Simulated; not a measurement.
**SnSe (SMILES [Se][Sn]) at 6 levels**

We compute a comparison of 6 runs (BHLYP/STO-3G, PBE0/STO-3G, UPBE/STO-3G, revPBE/STO-3G, CCSDT(Q)/STO-3G, CCSD/STO-3G) of SnSe. 

The calculation is run with an electronic-structure code.

## 1. The system as given

SnSe: 2 atoms, total charge 0, spin state singlet. As SMILES, `[Se][Sn]`. The Sn2–Se1 distance was set to 3.508 Å, away from the relaxed value.

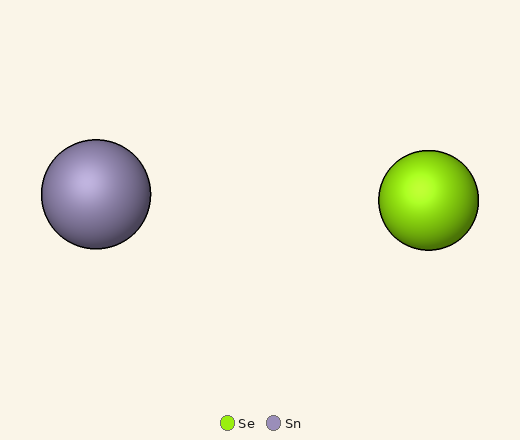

Viewed from a chosen angle; selenium green, tin purple.

## 2. The energy at BHLYP/STO-3G (run 1)

Contents of in.yaml:

```yaml
crystal:
  periodic: [false, false, false]
  atoms:
    - {symbol: Se, position_ang: [0.000000, 0.000000, -1.169160]}
    - {symbol: Sn, position_ang: [0.000000, 0.000000, 2.338340]}
basis:
  gaussian:
    orbitals: STO-3G
hamiltonian:
  xc: {name: BHLYP}
accuracy: high
```

On the command line:

```console
$ dft run in.yaml --threads 1 --pin off --max-ram 2610MiB --events-out events.jsonl --progress --plain --runs-dir runs
```

Standard output:

```text
Warning: RAYON_NUM_THREADS=1 ignored (pool sized by the plan → 1); use --threads N
Functional definition: BHLYP
  name "BHLYP"
  parameter a = 0.5
  exchange = (1 - a)*b88_x + a*exact_x
  correlation = lyp_c
669 factors; integrals over basis functions are off by at most 5.0e-9 eV
mean field evaluation 1: about -226936.4415 eV, gradient 2.1e1 eV
mean field evaluation 2: about -226838.0106 eV, gradient 3.9e1 eV
mean field evaluation 4: about -226850.7165 eV, gradient 6.7e1 eV
mean field evaluation 8: about -226949.9664 eV, gradient 2.5e0 eV
mean field evaluation 16: about -226950.0157 eV, gradient 8.9e-3 eV
mean field evaluation 32: about -226948.9329 eV, gradient 1.4e1 eV
mean field -226950.01570176 eV, -8340.2592447939 hartree, gradient 1.8e-8 eV, S^2 0.000000; 4 other end points of the search recorded, 0 dependent functions left out
reference -226950.01572139 eV, -8340.2592455154 hartree; 42, 42 occupied and 3, 3 virtual orbitals, 669 factors
Total energy: -226950.01572139 eV, -8340.2592455154 hartree
```

Wall time 3.6 s (1 thread of Arm Neoverse V1, shared host); peak memory 0.13 GiB.

## 3. The energy at PBE0/STO-3G (run 2)

Contents of job.yaml:

```yaml
crystal:
  periodic: [false, false, false]
  atoms:
    - {symbol: Se, position_ang: [0.000000, 0.000000, -1.169160]}
    - {symbol: Sn, position_ang: [0.000000, 0.000000, 2.338340]}
basis:
  gaussian:
    orbitals: STO-3G
accuracy: high
hamiltonian:
  xc: pbe0
```

On the command line:

```console
$ dft run job.yaml --threads 1 --pin off --max-ram 2610MiB --events-out events.jsonl --progress --plain --runs-dir runs
```

Standard output:

```text
Warning: RAYON_NUM_THREADS=1 ignored (pool sized by the plan → 1); use --threads N
Functional definition: PBE0
  name "PBE0"
  parameter a = 0.25
  parameter kappa = 0.804
  parameter beta = 0.06672455060314922
  exchange = (1 - a)*pbe_x(kappa = kappa, mu = beta*pi^2/3) + a*exact_x
  correlation = pbe_c(beta = beta)
669 factors; integrals over basis functions are off by at most 5.0e-9 eV
mean field evaluation 1: about -226915.1749 eV, gradient 2.2e1 eV
mean field evaluation 2: about -226815.2775 eV, gradient 3.5e1 eV
mean field evaluation 4: about -226914.4531 eV, gradient 2.1e1 eV
mean field evaluation 8: about -226929.4274 eV, gradient 2.0e-3 eV
mean field evaluation 16: about -226928.4090 eV, gradient 1.5e1 eV
mean field -226929.41405564 eV, -8339.5021482632 hartree, gradient 8.7e-8 eV, S^2 0.000000; 3 other end points of the search recorded, 0 dependent functions left out
reference -226929.41405708 eV, -8339.5021483164 hartree; 42, 42 occupied and 3, 3 virtual orbitals, 669 factors
Total energy: -226929.41405708 eV, -8339.5021483164 hartree
```

Wall time 2.7 s (1 thread of Arm Neoverse V1, shared host); peak memory 0.13 GiB.

Run 3 isn't shown in full; the table further down has it.

## 4. A single-point energy at revPBE/STO-3G (run 4)

Contents of molecule.yaml:

```yaml
crystal:
  periodic: [false, false, false]
  atoms:
    - {symbol: Se, position_ang: [0.000000, 0.000000, -1.169160]}
    - {symbol: Sn, position_ang: [0.000000, 0.000000, 2.338340]}
basis:
  gaussian:
    orbitals: STO-3G
hamiltonian:
  xc: {name: revPBE}
accuracy: high
```

On the command line:

```console
$ dft run molecule.yaml --threads 1 --pin off --max-ram 2610MiB --events-out events.jsonl --progress --plain --runs-dir runs
```

Standard output:

```text
Warning: RAYON_NUM_THREADS=1 ignored (pool sized by the plan → 1); use --threads N
Functional definition: revPBE
  name "revPBE"
  parameter kappa = 1.245
  parameter beta = 0.06672455060314922
  exchange = pbe_x(kappa = kappa, mu = beta*pi^2/3)
  correlation = pbe_c(beta = beta)
669 factors; integrals over basis functions are off by at most 5.0e-9 eV
mean field evaluation 1: about -226913.3537 eV, gradient 2.4e1 eV
mean field evaluation 2: about -226811.9062 eV, gradient 3.3e1 eV
mean field evaluation 4: about -226914.3650 eV, gradient 2.5e1 eV
mean field evaluation 8: about -226914.3505 eV, gradient 2.4e1 eV
mean field evaluation 16: about -226928.3959 eV, gradient 2.6e-8 eV
mean field evaluation 32: about -226927.9451 eV, gradient 1.9e0 eV
mean field evaluation 64: about -226923.6282 eV, gradient 5.3e-3 eV
mean field evaluation 96: about -226927.0198 eV, gradient 5.9e-1 eV
mean field -226928.39585011 eV, -8339.4647299001 hartree, gradient 2.3e-8 eV, S^2 0.000000; 7 other end points of the search recorded, 0 dependent functions left out
reference -226928.39585253 eV, -8339.4647299892 hartree; 42, 42 occupied and 3, 3 virtual orbitals, 669 factors
Total energy: -226928.39585253 eV, -8339.4647299892 hartree
```

Run time: 7.5 s. Hardware: 1 thread of Arm Neoverse V1, shared host; peak memory 0.1 GiB.

Run 5 isn't shown in full; the table further down has it.

## 5. A single-point energy at CCSD/STO-3G (run 6)

Contents of input.yaml:

```yaml
crystal:
  periodic: [false, false, false]
  atoms:
    - symbol: Se
      position_ang: [0.000000, 0.000000, -1.169160]
    - symbol: Sn
      position_ang: [0.000000, 0.000000, 2.338340]
basis:
  gaussian:
    orbitals: STO-3G
correlation:
  method: ccsd
  frozen_orbitals: {Se: 9, Sn: 18}
accuracy: high
scf:
  omitted_lower_state_checks: [cluster_reference, increment]
```

On the command line:

```console
$ dft run input.yaml --threads 1 --pin off --max-ram 2610MiB --events-out events.jsonl --progress --plain --runs-dir runs
```

Standard output:

```text
Warning: RAYON_NUM_THREADS=1 ignored (pool sized by the plan → 1); use --threads N
[... 16 lines left out ...]
27 core orbitals not correlated: weight in the atoms' cores, before any rotation towards them, 1.000 or more for the frozen orbitals, at most 0.000 for the correlated occupied ones
[... 65 lines left out ...]
Total energy: -226852.86501188 eV, -8336.6890227918 hartree
Checks for a lower state left out: cluster_reference, increment
```

Wall time 3.6 s (1 thread of Arm Neoverse V1, shared host); peak memory 0.11 GiB.

## 6. The series

```csv
run,level,frozen core orbitals,energy (Eh),wall time
1,BHLYP/STO-3G,–,-8340.259246,3.6 s
2,PBE0/STO-3G,–,-8339.502148,2.7 s
3,UPBE/STO-3G,–,-8339.010304,22 s
4,revPBE/STO-3G,–,-8339.464730,7.5 s
5,CCSDT(Q)/STO-3G,27,-8336.689809,7.5 s
6,CCSD/STO-3G,27,-8336.689023,3.6 s
```

## 7. Summary of results

| quantity | value |
| --- | --- |
| run 6: total energy | -8336.68902 Eh |
| run 6: correlation energy (27 core orbitals frozen) | -47.9 mEh |
| run 6: T1 diagnostic | 0.025 |

**Reading.** Totals of different functionals can't be ranked against each other. In runs 5, 6 the T1 diagnostic is large, so a single reference may not serve. In runs 1, 2, 3, 4, 5, 6 the basis is minimal, so dipoles, gaps and forces are rough. In runs 1, 2, 3, 4, 5, 6 relativity is left out where basis or elements ask for it. Spin contamination of the reference: run 3 ⟨S²⟩ = 1.13. Values this far off mean a mixture of spin states, so those rows aren't the state named. All runs together took 47 s, the longest 22 s.
